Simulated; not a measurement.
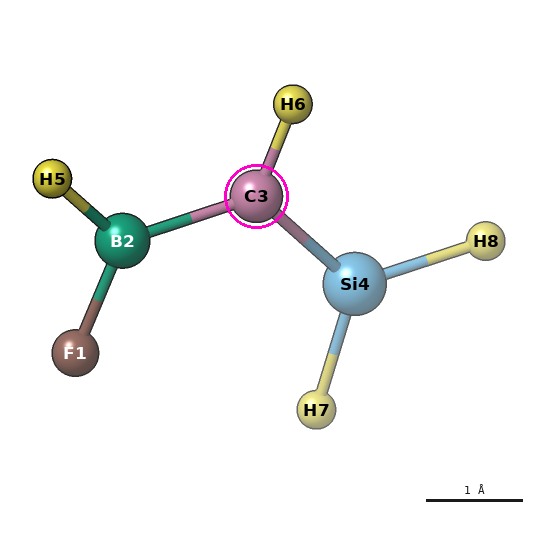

Orthographic view. Atoms fade into the background with distance from the viewer. The computed structure is the end point of a PBE-D4/def2-SVP optimisation. No frequency run is at hand to confirm it as a minimum.

### Which atoms are bonded to the circled atom?

The circled atom is C3; it is bonded to B2, Si4, H6.

### Which two atoms are farthest apart in space?

H5 and H8, 5.27 Å.

### Which atom is nearest the viewer?

H5, 1.4 Å in front of the mean position.

### Of C3 and Si4, which is nearer the viewer?

C3; the bond to Si4 points away from the viewer, so it looks shorter than its 1.74 Å.

Cost: the calculation behind this (8 atoms in its input) took 34 s on 2 threads of Arm Neoverse V2. The host was shared, and the program was a development build.
